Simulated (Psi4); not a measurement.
## Run report: AlHBrF, excited-state calculation

- system: AlHBrF, SMILES [F][AlH][Br]
- method: TDA (wB97X)/6-31G*, RKS (Psi4 1.11)

The geometry comes from this level: PBE0-D4/def2-TZVP.

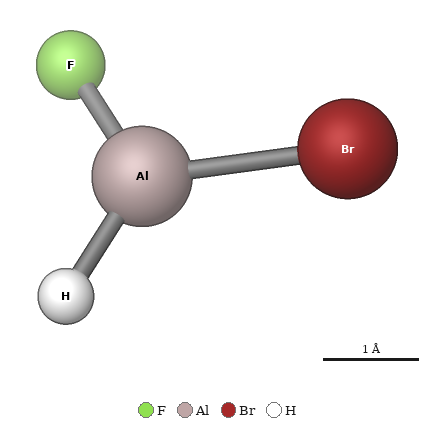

Figure 1. The input geometry (ball-and-stick view, seen at a tilt). Sticks mark near contacts. Bond lengths as drawn: Al–Br 2.24 Å, Al–F 1.64 Å and Al–H 1.56 Å.

Key numbers

- outcome: converged
- total energy: −2916.835507 hartree
- basis functions: 66
- HOMO: −11.10 eV
- LUMO: 0.82 eV
- dipole moment: 1.27 D
- lowest excitation: 6.86 eV
- hardware: 1 thread of Intel Xeon (Sapphire Rapids), 16 GiB of memory available, shared host
- wall time: 26 s
- peak memory: 0.59 GiB

Input file (job.inp)
```python
memory 1600 mb

molecule {
  0 1
  F      0.779100    -0.805100     1.280100
  Al     0.132300     0.076200     0.056400
  Br    -1.566600    -0.822700    -1.088000
  H      0.710500     1.491300    -0.268800
  units angstrom
  symmetry c1
}

set globals {
  basis                6-31G*
  puream               true
  scf_type             pk
  dft_radial_points    99
  dft_spherical_points 590
  save_jk              true
}

from psi4.driver.procrouting.response.scf_response import tdscf_excitations
result, w = energy("wb97x", return_wfn=True)
states = tdscf_excitations(w, states=12, tda=True)
```

Launched with:
```bash
psi4 -n 1 job.inp job.out
```

Output
```
Psi4 1.11 release

   => Loading Basis Set <=

    Name: 6-31G*
    Role: ORBITAL
    Keyword: BASIS

         ---------------------------------------------------------
                                   SCF
                              RKS Reference
                        1 Threads,   1525 MiB Core
         ---------------------------------------------------------

  ==> Geometry <==

    Molecular point group: c1
    Full point group: C1

    Geometry (in Angstrom), charge = 0, multiplicity = 1:

       Center              X                  Y                   Z               Mass
    ------------   -----------------  -----------------  -----------------  -----------------
         F            1.609449688823    -0.196211587208     1.758968283147    18.998403162730
         AL           0.962649688823     0.685088412792     0.535268283147    26.981538530000
         BR          -0.736250311177    -0.213811587208    -0.609131716853    78.918337600000
         H            1.540849688823     2.100188412792     0.210068283147     1.007825032230

  Running in c1 symmetry.

  Rotational constants: A =      0.82627  B =      0.07795  C =      0.07123 [cm^-1]
  Rotational constants: A =  24770.90332  B =   2336.78690  C =   2135.34691 [MHz]
  Nuclear repulsion =  207.028600844508134

  Charge       = 0
  Multiplicity = 1
  Electrons    = 58
  Nalpha       = 29
  Nbeta        = 29

  ==> Algorithm <==

  SCF Algorithm Type is PK.
  DIIS enabled.
  MOM disabled.
  Fractional occupation disabled.
  Guess Type is SAD.
  Energy threshold   = 1.00e-06
  Density threshold  = 1.00e-06
  Integral threshold = 1.00e-12

  ==> Primary Basis <==

  Basis Set: 6-31G*
    Blend: 6-31G*
    Number of shells: 28
    Number of basis functions: 66
    Number of Cartesian functions: 71
    Spherical Harmonics?: true
    Max angular momentum: 2

  ==> DFT Potential <==

   => LibXC <=

    Version 7.1.2

   => Composite Functional: WB97X <=

    wB97X Hyb-GGA Exchange-Correlation Functional

    Deriv               =              1
    GGA                 =           TRUE
    Meta                =          FALSE

    Exchange Hybrid     =           TRUE
    MP2 Hybrid          =          FALSE

   => Exchange-Correlation Functionals <=

    1.0000   wB97X range-separated functional

   => Exact (HF) Exchange <=

    0.8423            HF,LR [omega = 0.3000]
    0.1577               HF

   => LibXC Density Thresholds  <==

    XC_HYB_GGA_XC_WB97X:  1.00E-14

   => Molecular Quadrature <=

    Radial Scheme          =       TREUTLER
    Pruning Scheme         =           NONE
    Nuclear Scheme         =       TREUTLER

    Blocking Scheme        =         OCTREE
    BS radius alpha        =              1
    Pruning alpha          =              1
    Radial Points          =             99
    Spherical Points       =            590
    Total Points           =         222505
    Total Blocks           =           1704
    Max Points             =            256
    Max Functions          =             63
    Weights Tolerance      =       1.00E-15

  ==> Integral Setup <==

  Using in-core PK algorithm.
   Calculation information:
      Number of atoms:                   4
      Number of AO shells:              28
      Number of primitives:             89
      Number of atomic orbitals:        71
      Number of basis functions:        66

      Integral cutoff                 1.00e-12
      Number of threads:                 1

  Performing in-core PK
  Using 7336098 doubles for integral storage.
  We computed 68436 shell quartets total.
  Whereas there are 82621 unique shell quartets.

  Computing range-separated integrals for PK
  We computed 68436 wK shell quartets total.
  Whereas there are 82621 wK unique shell quartets.

  ==> DiskJK: Disk-Based J/K Matrices <==

    J tasked:                  Yes
    K tasked:                  Yes
    wK tasked:                 Yes
    Omega:               3.000E-01
    Memory [MiB]:              847
    Schwarz Cutoff:          1E-12

  Cached 100.0% of DFT collocation blocks in 0.290 [GiB].

  Minimum eigenvalue in the overlap matrix is 2.7929644815E-02.
  Reciprocal condition number of the overlap matrix is 8.1525215836E-03.
    Using symmetric orthogonalization.

  ==> Pre-Iterations <==

  SCF Guess: Superposition of Atomic Densities via on-the-fly atomic UHF (no occupation information).

   -------------------------
    Irrep   Nso     Nmo
   -------------------------
     A         66      66
   -------------------------
    Total      66      66
   -------------------------

  ==> Iterations <==

                        Total Energy        Delta E     RMS |[F,P]|

   @RKS iter SAD: -2914.68316517857511   -2.91468e+03   0.00000e+00
   @RKS iter   1: -2916.51033669895332   -1.82717e+00   2.19016e-02 ADIIS/DIIS
   @RKS iter   2: -2916.61796126979834   -1.07625e-01   1.78283e-02 ADIIS/DIIS
   @RKS iter   3: -2916.83188070639153   -2.13919e-01   1.61891e-03 ADIIS/DIIS
   @RKS iter   4: -2916.83535502182576   -3.47432e-03   3.10842e-04 ADIIS/DIIS
   @RKS iter   5: -2916.83550162529082   -1.46603e-04   2.99491e-05 DIIS
   @RKS iter   6: -2916.83550646738649   -4.84210e-06   1.11373e-05 DIIS
   @RKS iter   7: -2916.83550707094173   -6.03555e-07   2.49269e-06 DIIS
   @RKS iter   8: -2916.83550710924965   -3.83079e-08   4.03543e-07 DIIS
  Energy and wave function converged.

  ==> Post-Iterations <==

   Electrons on quadrature grid:
      Ntotal   =   58.0000007018 ; deviation = 7.018e-07

    Orbital Energies [Eh]
    ---------------------

    Doubly Occupied:

       1A   -482.590851     2A    -62.516128     3A    -56.334774
       4A    -56.333373     5A    -56.333031     6A    -56.110415
       7A    -24.726849     8A     -8.802072     9A     -6.630794
      10A     -6.625159    11A     -6.624004    12A     -4.299753
      13A     -2.853349    14A     -2.848082    15A     -2.845524
      16A     -2.735626    17A     -2.734227    18A     -2.733330
      19A     -2.728923    20A     -2.728888    21A     -1.272921
      22A     -0.902615    23A     -0.586471    24A     -0.526869
      25A     -0.523064    26A     -0.505658    27A     -0.442179
      28A     -0.416433    29A     -0.408091

    Virtual:

      30A      0.030292    31A      0.060418    32A      0.111027
      33A      0.170618    34A      0.202014    35A      0.252209
      36A      0.279534    37A      0.335717    38A      0.380171
      39A      0.436939    40A      0.454008    41A      0.485531
      42A      0.505520    43A      0.572667    44A      0.629887
      45A      0.663270    46A      0.701735    47A      0.714756
      48A      0.786989    49A      0.851684    50A      0.879445
      51A      1.145267    52A      1.208399    53A      1.397257
      54A      1.450294    55A      1.469292    56A      1.872042
      57A      1.966663    58A      1.972699    59A      2.113369
      60A      2.143342    61A      2.679221    62A      4.833072
      63A      4.834247    64A      4.867179    65A      4.881275
      66A      5.041616

    Final Occupation by Irrep:
              A
    DOCC [    29 ]
    NA   [    29 ]
    NB   [    29 ]

  @RKS Final Energy: -2916.83550710924965

   => Energetics <=

    Nuclear Repulsion Energy =            207.0286008445081336
    One-Electron Energy =               -4472.0621128168522773
    Two-Electron Energy =                1442.5281529229830539
    DFT Exchange-Correlation Energy =     -94.3301480598883018
    Empirical Dispersion Energy =           0.0000000000000000
    VV10 Nonlocal Energy =                  0.0000000000000000
    Total Energy =                      -2916.8355071092491926

Computation Completed

Properties will be evaluated at   0.000000,   0.000000,   0.000000 [a0]

Properties computed using the SCF density matrix

 Multipole Moments:

 ------------------------------------------------------------------------------------
     Multipole            Electronic (a.u.)      Nuclear  (a.u.)        Total (a.u.)
 ------------------------------------------------------------------------------------

 L = 1.  Multiply by 2.5417464519 to convert [e a0] to [Debye]
 Dipole X            :         -5.0450248            5.2375308            0.1925060
 Dipole Y            :         -2.8681847            3.3203016            0.4521170
 Dipole Z            :         -3.2698109            3.1740982           -0.0957127
 Magnitude           :                                                    0.5006288

 ------------------------------------------------------------------------------------

	total time  =          5 seconds =       0.08 minutes

******************************************************************************************
**********                               WARNING                                **********
**********       The names of excited state variables changed between 1.5       **********
**********     and 1.6. For a quick solution, remove the symmetry specifier     **********
**********   from the variable name. For full details, see 'Notes on Psivars'   **********
**********                        in the documentation.                         **********
******************************************************************************************

         ---------------------------------------------------------
                         TDSCF excitation energies
         ---------------------------------------------------------

  ==> Options <==

     Residual threshold  : 1.0000e-04
     Initial guess       : denominators
     Reference           : RHF
     Solver type         : TDA (Davidson)

  ==> Requested Excitations <==

      12 singlet states with A symmetry

  ==> Seeking the lowest 12 singlet states with A symmetry

                         Generalized Davidson Solver

  ==> Options <==

    Max number of iterations        = 60
    Eigenvector tolerance           = 1.0000e-04
    Max number of expansion vectors = 2400

  => Iterations <=
                           Max[D[value]]     Max[|R|]   # vectors
  DavidsonSolver iter   1:   3.71318e-01  7.35319e-02     48
  DavidsonSolver iter   2:   6.02586e-03  2.06382e-02     60
  DavidsonSolver iter   3:   3.31390e-04  4.24732e-03     72
  DavidsonSolver iter   4:   1.18155e-05  9.14996e-04     84
  DavidsonSolver iter   5:   3.25128e-07  1.54907e-04     95
  DavidsonSolver iter   6:   6.28394e-09  7.81388e-05     98      Converged

******************************************************************************************
**********                               WARNING                                **********
**********  Length-gauge rotatory strengths are **NOT** gauge-origin invariant  **********
******************************************************************************************

                                    Excitation Energy         Total Energy        Oscillator Strength             Rotatory Strength
     #   Sym: GS->ES (Trans)        au              eV              au          au (length)    au (velocity)    au (length)    au (velocity)
    ---- -------------------- --------------- --------------- --------------- --------------- --------------- --------------- ---------------
     1        A->A (1 A)       0.25192         6.85503        -2916.58359      0.0070          0.0032          0.0001          0.0001
     2        A->A (1 A)       0.27201         7.40187        -2916.56349      0.0017          0.0000         -0.0004         -0.0005
     3        A->A (1 A)       0.27331         7.43722        -2916.56219      0.0410          0.0188          0.0001          0.0001
     4        A->A (1 A)       0.27509         7.48566        -2916.56041      0.0554          0.0664          0.0004          0.0003
     5        A->A (1 A)       0.28150         7.66003        -2916.55401      0.0725          0.0559         -0.0001         -0.0000
     6        A->A (1 A)       0.32608         8.87322        -2916.50942      0.2816          0.2512          0.0001          0.0001
     7        A->A (1 A)       0.34053         9.26617        -2916.49498      0.0619          0.0084         -0.0001         -0.0000
     8        A->A (1 A)       0.34510         9.39057        -2916.49041      0.0014          0.0009         -0.0000         -0.0000
     9        A->A (1 A)       0.35567         9.67828        -2916.47984      0.0745          0.0737         -0.0067         -0.0065
     10       A->A (1 A)       0.35574         9.68028        -2916.47976      0.0462          0.0651          0.0067          0.0065
     11       A->A (1 A)       0.35867         9.75985        -2916.47684      0.1511          0.0883         -0.0002         -0.0001
     12       A->A (1 A)       0.36529         9.94010        -2916.47022      0.5085          0.2451          0.0007          0.0006

Contributing excitations
Only contributions with abs(coeff) > 1.00e-01 will be printed:

Excited State    1 (1 A):   0.25192 au   180.87 nm f = 0.0070
  Sums of squares: Xssq =  1.000000e+00
     27a  ->  30a    -0.152135 ( 2.315%)
     29a  ->  30a     0.977570 (95.564%)
     29a  ->  35a     0.107788 ( 1.162%)

Excited State    2 (1 A):   0.27201 au   167.50 nm f = 0.0017
  Sums of squares: Xssq =  1.000000e+00
     27a  ->  30a     0.923172 (85.225%)
     27a  ->  35a     0.107756 ( 1.161%)
     28a  ->  31a     0.303889 ( 9.235%)
     29a  ->  30a     0.163172 ( 2.663%)

Excited State    3 (1 A):   0.27331 au   166.71 nm f = 0.0410
  Sums of squares: Xssq =  1.000000e+00
     27a  ->  31a    -0.254054 ( 6.454%)
     28a  ->  30a     0.805388 (64.865%)
     29a  ->  31a    -0.506505 (25.655%)

Excited State    4 (1 A):   0.27509 au   165.63 nm f = 0.0554
  Sums of squares: Xssq =  1.000000e+00
     28a  ->  30a     0.505742 (25.578%)
     29a  ->  31a     0.824622 (68.000%)
     29a  ->  32a    -0.179565 ( 3.224%)

Excited State    5 (1 A):   0.28150 au   161.86 nm f = 0.0725
  Sums of squares: Xssq =  1.000000e+00
     27a  ->  30a     0.313869 ( 9.851%)
     28a  ->  31a    -0.930069 (86.503%)
     28a  ->  32a     0.111314 ( 1.239%)

Excited State    6 (1 A):   0.32608 au   139.73 nm f = 0.2816
  Sums of squares: Xssq =  1.000000e+00
     24a  ->  31a     0.138903 ( 1.929%)
     27a  ->  31a    -0.837446 (70.132%)
     27a  ->  32a    -0.103336 ( 1.068%)
     28a  ->  30a    -0.137765 ( 1.898%)
     29a  ->  31a     0.166392 ( 2.769%)
     29a  ->  32a     0.407117 (16.574%)
     29a  ->  33a     0.133242 ( 1.775%)

Excited State    7 (1 A):   0.34053 au   133.80 nm f = 0.0619
  Sums of squares: Xssq =  1.000000e+00
     23a  ->  30a     0.161546 ( 2.610%)
     25a  ->  31a    -0.159575 ( 2.546%)
     26a  ->  30a     0.935417 (87.500%)
     28a  ->  32a    -0.180416 ( 3.255%)

Excited State    8 (1 A):   0.34510 au   132.03 nm f = 0.0014
  Sums of squares: Xssq =  1.000000e+00
     24a  ->  30a    -0.984226 (96.870%)
     24a  ->  35a    -0.110020 ( 1.210%)

Excited State    9 (1 A):   0.35567 au   128.11 nm f = 0.0745
  Sums of squares: Xssq =  1.000000e+00
     25a  ->  31a     0.172513 ( 2.976%)
     26a  ->  30a     0.206222 ( 4.253%)
     28a  ->  32a     0.912174 (83.206%)
     28a  ->  33a     0.203832 ( 4.155%)
     28a  ->  37a     0.117839 ( 1.389%)

Excited State   10 (1 A):   0.35574 au   128.08 nm f = 0.0462
  Sums of squares: Xssq =  1.000000e+00
     24a  ->  31a    -0.332941 (11.085%)
     24a  ->  32a    -0.168533 ( 2.840%)
     25a  ->  30a     0.523005 (27.353%)
     26a  ->  31a     0.335507 (11.257%)
     26a  ->  32a     0.111194 ( 1.236%)
     27a  ->  32a     0.620806 (38.540%)
     29a  ->  32a     0.197137 ( 3.886%)

Excited State   11 (1 A):   0.35867 au   127.03 nm f = 0.1511
  Sums of squares: Xssq =  1.000000e+00
     23a  ->  31a     0.102733 ( 1.055%)
     24a  ->  31a     0.486836 (23.701%)
     24a  ->  32a     0.118936 ( 1.415%)
     25a  ->  30a     0.618696 (38.278%)
     27a  ->  31a    -0.151813 ( 2.305%)
     27a  ->  32a    -0.126190 ( 1.592%)
     29a  ->  32a    -0.505864 (25.590%)

Excited State   12 (1 A):   0.36529 au   124.73 nm f = 0.5085
  Sums of squares: Xssq =  1.000000e+00
     24a  ->  31a    -0.176098 ( 3.101%)
     25a  ->  30a    -0.336753 (11.340%)
     26a  ->  31a    -0.242446 ( 5.878%)
     27a  ->  31a    -0.366563 (13.437%)
     27a  ->  32a     0.498423 (24.843%)
     28a  ->  30a    -0.125207 ( 1.568%)
     29a  ->  32a    -0.585485 (34.279%)
     29a  ->  34a     0.107490 ( 1.155%)

******************************************************************************************
**********                               WARNING                                **********
**********       The names of excited state variables changed between 1.5       **********
**********     and 1.6. For a quick solution, remove the symmetry specifier     **********
**********   from the variable name. For full details, see 'Notes on Psivars'   **********
**********                        in the documentation.                         **********
******************************************************************************************

    Psi4 run time: 0:00:24.18
```

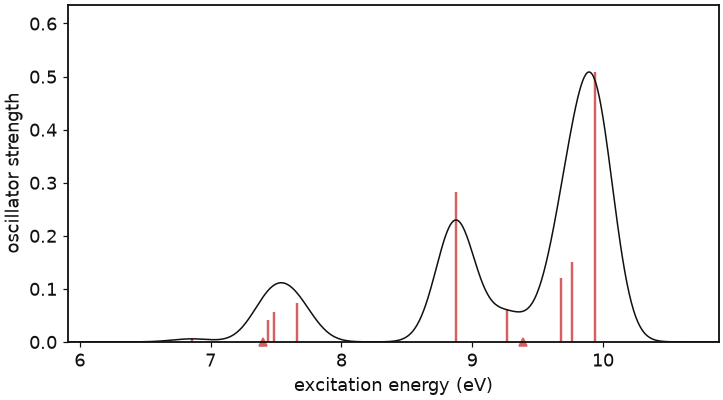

Figure 2. Computed excitations as sticks (degenerate states added up, dark ones marked on the axis), with a Gaussian envelope of 0.35 eV full width at half maximum, scaled to the tallest. Of the 12 states the lowest lies at 6.86 eV (f = 0.007); the strongest line is at 9.94 eV, or 125 nm (f = 0.509).

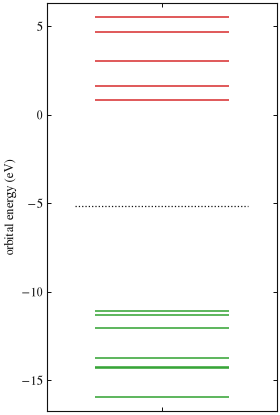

Figure 3. Orbital energies near the frontier; the dotted line parts filled from empty levels, and levels within 0.02 eV of each other stand side by side. Highest filled −11.10 eV, lowest empty 0.82 eV, 11.92 eV apart.
